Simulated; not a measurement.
Run report: GeSe3, single-point calculation

The run: single-point calculation of GeSe3 (P6₃/mmc, 8 atoms in the cell). Method and program: DFT PBE, scalar-relativistic, plane waves, PAW, no spin polarisation.

The structure was made by swapping elements on the sites of another compound; it need not be a known phase. It belongs to a series of runs on one base structure; here: Ni3Sn (D0_19) type (P6_3/mmc, No. 194). Figures and captions count atoms from 1; the log counts them from 0 in places.

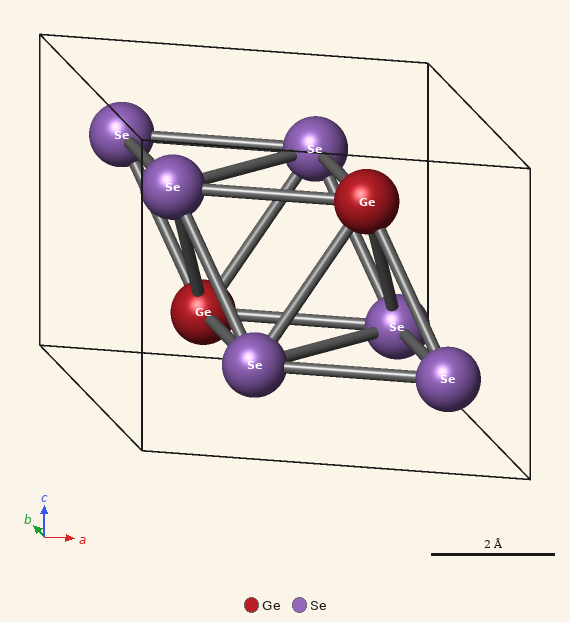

**Figure 1.** The input geometry (ball-and-stick view of the cell of the calculation, seen slightly off an axis).

**Input**
```yaml
crystal:
  lattice:
    - [6.5461496926, 0.0, 0.0]
    - [-3.2730748463, 5.6691319307, 0.0]
    - [0.0, 0.0, 5.2542951489]
  atoms:
    - { symbol: Ge, position: [0.3333333333, 0.6666666667, 0.25] }
    - { symbol: Ge, position: [0.6666666667, 0.3333333333, 0.75] }
    - { symbol: Se, position: [0.833, 0.666, 0.25] }
    - { symbol: Se, position: [0.167, 0.833, 0.75] }
    - { symbol: Se, position: [0.334, 0.167, 0.25] }
    - { symbol: Se, position: [0.167, 0.334, 0.75] }
    - { symbol: Se, position: [0.833, 0.167, 0.25] }
    - { symbol: Se, position: [0.666, 0.833, 0.75] }
basis:
  ecutwfc: 420
kpoints:
  mp_grid: { grid: [3, 3, 4] }
hamiltonian:
  xc: pbe
scf:
  occupations: { method: gaussian, width: 0.1 }
  lower_state_search: "off"
output:
  forces: true
  stress: true
  eigenvalues: true
```

Launch command:
```bash
dft run input.yaml --threads 1 --pin off --max-ram 2560MiB --backend cpu --events-out ev --progress --plain --runs-dir out
```

**Log**
```
Engine: dft, x86_64-unknown-linux-gnu
Pseudopotentials: kind: paw
Pseudopotential: Ge, paw, valence charge 14, recommended cutoff 420 eV (normal), Ge.paw
Pseudopotential: Se, paw, valence charge 16, recommended cutoff 420 eV (normal), Se.paw
Functional definition: PBE
  parameter kappa = 0.804
  parameter beta = 0.06672455060314922
  exchange = pbe_x(kappa = kappa, mu = beta*pi^2/3)
  correlation = pbe_c(beta = beta)
Crystal: 8 atoms, lattice volume = 194.992 Å³
Basis set: ecut = 420 eV, 3761 PW (Γ), exchange–correlation on 90×90×72 points (8 copies of the dense FFT grid, shifted against one another)
Bands: 75, of which v1, the nominal top of the filled ones, is band 62 counted from 1 (61 counted from 0)
Symmetry: 24 space group operations
Space group: P63/mmc (ITA 194), of the structure as read, at distance tolerance 5.8e-5 Å
k-points: 9 of 36
Non-local potential: Ge, projectors of the file, l = 0: 2, l = 1: 2, l = 2: 3, l = 3: 1
Non-local potential: Se, projectors of the file, l = 0: 2, l = 1: 2, l = 2: 3, l = 3: 1
PAW form: soft (Blöchl's): semilocal exchange-correlation on the pseudo side does not see the compensation charge
PAW one-centre angular grid: Ge, 590 points (default); XC on 64 Gauss nodes
PAW one-centre angular grid: Se, 590 points (default); XC on 64 Gauss nodes
Initial density: superposition of atomic densities (neutral atoms: chi_scale 0, normalization atom), corrected by the library's trained network
Initial wavefunctions: pseudopotential atomic-orbital guess
Functional: x = pbe(κ = 0.804, μ = 0.2195149727645171), c = pbe(β = 0.06672455060314922)
SCF iter   1: F=—  HF=-41400.166746 eV  |F-HF|=—  |Δ(HF+E_count)|=         —  Δρ=2.84e-3  dr2=1.57e-2  ethr=1.77e-3  ⟨swp⟩=5.9  Hψ=2295  notcnv=0  defer=3
preconditioner: auto → Kerker (q_TF=auto, 2.530 Å⁻¹)  [metal: Δε(μ)=0.012 eV  Ē_g=8.659 eV  σ=0.100 eV  W_gap=0.07  n_scr=58 (ndim 8)  ℏωp=17.6 eV  f_vac=0.000  D(μ)=11.86/eV (n_scr^D=130)]
SCF iter   2: F=—  HF=-41400.163750 eV  |F-HF|=—  |Δ(HF+E_count)|=   3.00e-3  Δρ=1.60e-3  dr2=5.63e-3  ethr=1.27e-5  ⟨swp⟩=1.7  Hψ=829  notcnv=0  defer=4
SCF iter   3: F=—  HF=-41400.163473 eV  |F-HF|=—  |Δ(HF+E_count)|=   2.77e-4  Δρ=3.74e-4  dr2=2.93e-4  ethr=4.54e-6  ⟨swp⟩=2.0  Hψ=914  notcnv=0  defer=4
SCF iter   4: F=—  HF=-41400.163356 eV  |F-HF|=—  |Δ(HF+E_count)|=   1.16e-4  Δρ=2.10e-4  dr2=9.59e-5  ethr=2.37e-7  ⟨swp⟩=2.0  Hψ=885  notcnv=0  defer=4
SCF iter   5: F=—  HF=-41400.163239 eV  |F-HF|=—  |Δ(HF+E_count)|=   1.18e-4  Δρ=5.67e-5  dr2=8.29e-6  ethr=7.73e-8  ⟨swp⟩=2.0  Hψ=747  notcnv=0  defer=4
SCF iter   6: F=—  HF=-41400.163239 eV  |F-HF|=—  |Δ(HF+E_count)|=   7.14e-9  Δρ=1.79e-5  dr2=7.81e-7  ethr=6.69e-9  ⟨swp⟩=2.0  Hψ=1168  notcnv=0  defer=4
SCF iter   7: F=—  HF=-41400.163239 eV  |F-HF|=—  |Δ(HF+E_count)|=  9.60e-10  Δρ=5.95e-6  dr2=1.09e-7  ethr=6.30e-10  ⟨swp⟩=2.0  Hψ=1193  notcnv=0  defer=4
SCF iter   8: F=-41400.163238 eV  HF=-41400.163238 eV  |F-HF|=6.82e-9  |Δ(HF+E_count)|=   5.41e-8  Δρ=1.97e-6  dr2=1.79e-8  ethr=8.06e-11  ⟨swp⟩=9.0  Hψ=2851  notcnv=0
SCF 1 converged in 8 iterations: F = -41400.163238 eV  dr2 = 1.79e-8
  greatest PAW one-centre occupation: 1.000 electrons in one spin orbital (limit 2), on the Se atom at site 7 (counted from 0), in its partial waves of l = 2
```

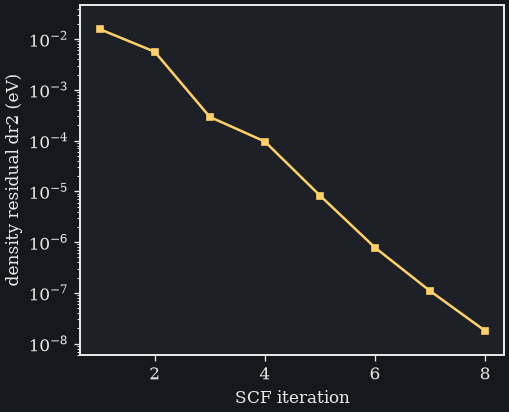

**Figure 2.** Convergence of the self-consistent field: density residual dr2 against the SCF iteration. The residual falls at every step.

```
SCF converged after 8 iterations
Free energy (F): -41400.163238 eV
Harris-Foulkes:  -41400.163238 eV  (|F-HF|=6.82e-9)
Internal energy: -41400.105414 eV  (E = F + TS)
E sigma→0 (E₀):  -41400.134326 eV
Entropy (-TS):   -0.057825 eV (-7.228 meV/atom)
Fermi energy:    8.131501 eV
--- Per-component energies (eV) ---
  E_band       = -2625.889126
  E_kinetic    = 902.315286
  E_local      = -18198.530361  (includes V_loc(G=0)·N_el)
  E_nonlocal   = -2742.127600
  E_hartree    = 8705.715801
  E_xc         = -762.546161
  E_vxc        = -699.323510  (∫ρ·V_xc dr)
  E_paw        = -15499.854799  (= ΣΔE_a)
  E_vpaw       = 700.348196  (= ΣTr[D̂ρ^β])
  E_aug_tail   = -0.002954  (compensation charges beyond the density's cutoff)
  E_ewald      = -13805.074625
  E_smearing   = -0.057825  (= −TS)
  E_closure    = 0.000000  (closes the sum)
  Σ components = -41400.163238   (vs F -41400.163238, Δ=0.00e0)
--- Forces (eV/Å), atoms counted from 1 ---
  atom   1  Ge    -0.00000000    -0.00000000     0.00000000
  atom   2  Ge     0.00000000     0.00000000     0.00000000
  atom   3  Se    -0.00000000    -0.52223050     0.00000000
  atom   4  Se     0.45226488    -0.26111525     0.00000000
  atom   5  Se     0.45226488     0.26111525     0.00000000
  atom   6  Se    -0.00000000     0.52223050     0.00000000
  atom   7  Se    -0.45226488     0.26111525     0.00000000
  atom   8  Se    -0.45226488    -0.26111525     0.00000000
  max |Σ_I F_I| component: 3.33e-16 eV/Å
--- Stress (GPa, compression-positive) ---
       -7.735594       0.000000       0.000000
       -0.000000      -7.735594       0.000000
        0.000000       0.000000      -6.687501
  P = ⅓ Tr σ = -7.3862 GPa (-73.862 kbar)
--- Band table (eV; the first three rows and the last of 9) ---
  k-point 0: bands = ["-39.8862", "-39.8853", "-39.8845", "-39.8836", "-39.8836", "-39.8827", "-39.8827", "-39.8827", "-39.8825", "-39.8825", "-39.8823", "-39.8823", "-39.8771", "-39.8771", "-39.8768", "-39.8768", "-39.8738", "-39.8733", "-39.8715", "-39.8707", "-39.8707", "-39.8702", "-39.8697", "-39.8693", "-39.8693", "-39.8692", "-39.8692", "-39.8682", "-39.8682", "-39.8666", "-17.1362", "-17.1362", "-17.1361", "-17.1361", "-17.1253", "-17.1253", "-17.1246", "-17.1246", "-17.1217", "-17.1209", "-6.1866", "-4.3292", "-4.3292", "-4.2090", "-3.4833", "-3.4833", "0.3321", "0.7039", "2.9515", "3.7340", "3.7340", "3.8659", "5.0040", "5.0833", "5.0833", "5.5182", "5.5182", "6.7909", "7.2414", "7.4758", "7.4758", "8.1765", "8.1765", "9.2720", "9.2720", "9.3134", "9.3746", "11.7423", "11.7423", "11.7881", "11.7881", "11.8366", "13.9592", "13.9592", "14.1229"]
  k-point 1: bands = ["-39.8860", "-39.8852", "-39.8844", "-39.8835", "-39.8835", "-39.8831", "-39.8828", "-39.8828", "-39.8826", "-39.8826", "-39.8824", "-39.8824", "-39.8770", "-39.8770", "-39.8768", "-39.8768", "-39.8737", "-39.8734", "-39.8708", "-39.8705", "-39.8705", "-39.8701", "-39.8698", "-39.8696", "-39.8696", "-39.8690", "-39.8690", "-39.8682", "-39.8682", "-39.8673", "-17.1362", "-17.1362", "-17.1362", "-17.1362", "-17.1252", "-17.1252", "-17.1248", "-17.1248", "-17.1215", "-17.1209", "-5.9557", "-4.5712", "-4.1983", "-4.1983", "-3.5925", "-3.5925", "0.2041", "0.7087", "3.2727", "3.3160", "3.3160", "4.1990", "4.2371", "4.2371", "4.2423", "6.6367", "6.6367", "7.4749", "7.8909", "8.0603", "8.0603", "8.6519", "8.6519", "8.9086", "9.1835", "9.1835", "10.3282", "10.3784", "11.5555", "11.5555", "11.7032", "11.7032", "14.3953", "14.3953", "14.5767"]
  k-point 2: bands = ["-39.8856", "-39.8856", "-39.8838", "-39.8838", "-39.8831", "-39.8831", "-39.8831", "-39.8831", "-39.8826", "-39.8826", "-39.8826", "-39.8826", "-39.8769", "-39.8769", "-39.8769", "-39.8769", "-39.8736", "-39.8736", "-39.8701", "-39.8701", "-39.8701", "-39.8701", "-39.8699", "-39.8699", "-39.8690", "-39.8690", "-39.8685", "-39.8685", "-39.8685", "-39.8685", "-17.1362", "-17.1362", "-17.1362", "-17.1362", "-17.1251", "-17.1251", "-17.1251", "-17.1251", "-17.1210", "-17.1210", "-5.3289", "-5.3289", "-3.8855", "-3.8855", "-3.8855", "-3.8855", "0.4402", "0.4402", "3.2660", "3.2660", "3.3689", "3.3689", "3.3689", "3.3689", "6.7428", "6.7428", "8.1131", "8.1131", "8.1732", "8.1732", "8.1732", "8.1732", "8.8751", "8.8751", "8.8751", "8.8751", "10.5145", "10.5145", "11.5056", "11.5056", "11.5056", "11.5056", "15.0263", "15.0263", "15.0263"]
  k-point 8: bands = ["-39.8842", "-39.8842", "-39.8841", "-39.8841", "-39.8836", "-39.8836", "-39.8830", "-39.8830", "-39.8829", "-39.8829", "-39.8822", "-39.8822", "-39.8773", "-39.8773", "-39.8755", "-39.8755", "-39.8753", "-39.8753", "-39.8703", "-39.8703", "-39.8700", "-39.8700", "-39.8696", "-39.8696", "-39.8692", "-39.8692", "-39.8687", "-39.8687", "-39.8684", "-39.8684", "-17.1361", "-17.1361", "-17.1361", "-17.1361", "-17.1251", "-17.1251", "-17.1251", "-17.1251", "-17.1210", "-17.1210", "-4.6917", "-4.6917", "-4.6563", "-4.6563", "-3.9768", "-3.9768", "-0.0483", "-0.0483", "4.1768", "4.1768", "4.9845", "4.9845", "5.6046", "5.6046", "5.6187", "5.6187", "5.9117", "5.9117", "7.4606", "7.4606", "7.4981", "7.4981", "8.4894", "8.4894", "8.6641", "8.6641", "9.6632", "9.6632", "10.1840", "10.1840", "10.7894", "10.7894", "16.6626", "16.6626", "16.9111"]
```

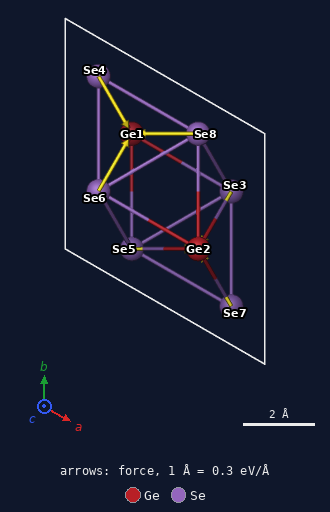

**Figure 3.** Forces on the atoms as yellow arrows (ball-and-stick view of the cell of the calculation, along the c axis; atoms are numbered from 1 in the order of the input). The largest act on all 6 Se atoms (0.52 eV/Å). The geometry is not a stationary point of this energy.

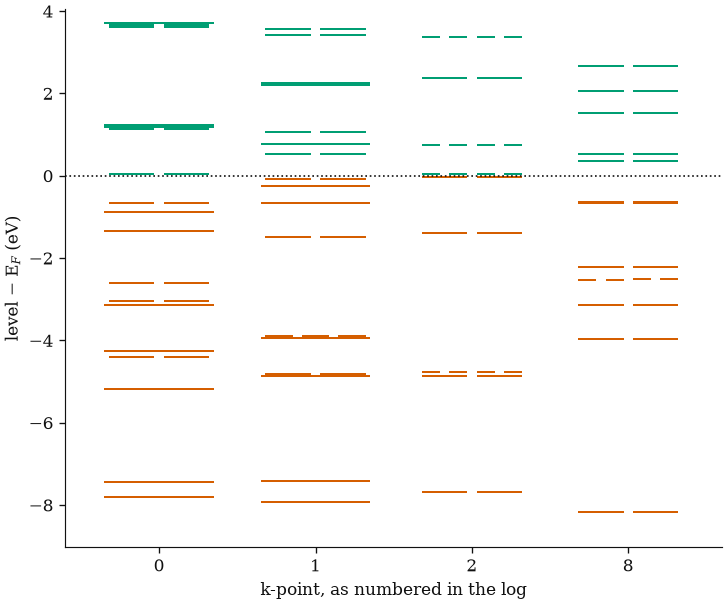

**Figure 4.** Kohn–Sham levels near the Fermi level (dotted) at the few k-points that the log prints; levels within 0.02 eV of each other stand side by side. The system is metallic on the full mesh.

**Key numbers**

| quantity | value |
| --- | --- |
| outcome | converged |
| space group (tolerance 0.01 Å) | P6₃/mmc (194) |
| electrons treated | 124 |
| free energy | −41400.1632 eV |
| Fermi energy | 8.132 eV |
| gap on the k-point mesh | none (metallic) |
| pressure | −7.39 GPa |
| largest force (length of the vector) | 0.522 eV/Å |
| hardware | 1 thread of Intel Xeon @ 2.50GHz (Skylake/Cascade Lake), 12 GiB of memory available, shared host |
| wall time | 7.7 s |
| peak memory | 0.54 GiB |

The cell is under a tension of 7.4 GPa at this level, so it is not at its equilibrium volume.
